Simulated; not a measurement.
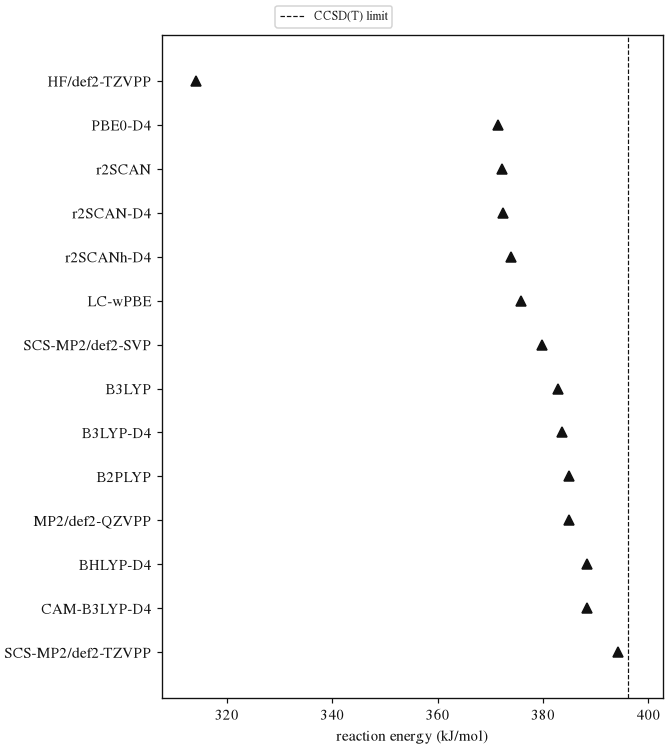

Electronic reaction energy of CH₈OSi₂ (CO[SiH2][SiH3]) → H ([H]) [doublet] + CH₇OSi₂ (CO[SiH][SiH3]) [doublet] (SMILES in brackets) at several levels (functionals in def2-TZVPP unless a basis is named), isolated molecules at PBE0-D4 triple-zeta geometries, minima by their frequencies, no zero-point or thermal terms. The line is frozen-core CCSD(T) at the basis limit (MP2 extrapolated from triple and quadruple zeta, plus CCSD(T) less MP2 in a smaller set). B2PLYP holds a correlation term that converges slowly with the basis, so part of the distance to the limit is basis error. No dispersion term is added to r2SCAN, LC-wPBE, B3LYP and B2PLYP. The distance of SCS-MP2/def2-SVP, MP2/def2-QZVPP and SCS-MP2/def2-TZVPP to the limit includes basis error. The limit lies 6.6 kJ/mol from CCSD(T)/def2-TZVPP, so the line itself is uncertain by a part of that.

Q: What do zero-point energy and temperature add?

A: Zero-point change −23.8 kJ/mol; at 298.15 K and 1 bar the CCSD(T) limit plus thermal terms gives an enthalpy of reaction of 378.2 and a free energy of 342.7 kJ/mol (harmonic PBE0-D4 modes, ideal gas).

Q: Which level comes closest to the line (CCSD(T) limit), and which misses most?

A: Closest SCS-MP2/def2-TZVPP (394.2 kJ/mol), against 396.2 kJ/mol; farthest HF/def2-TZVPP (314.2 kJ/mol).

Caveats: one conformer of each flexible molecule.
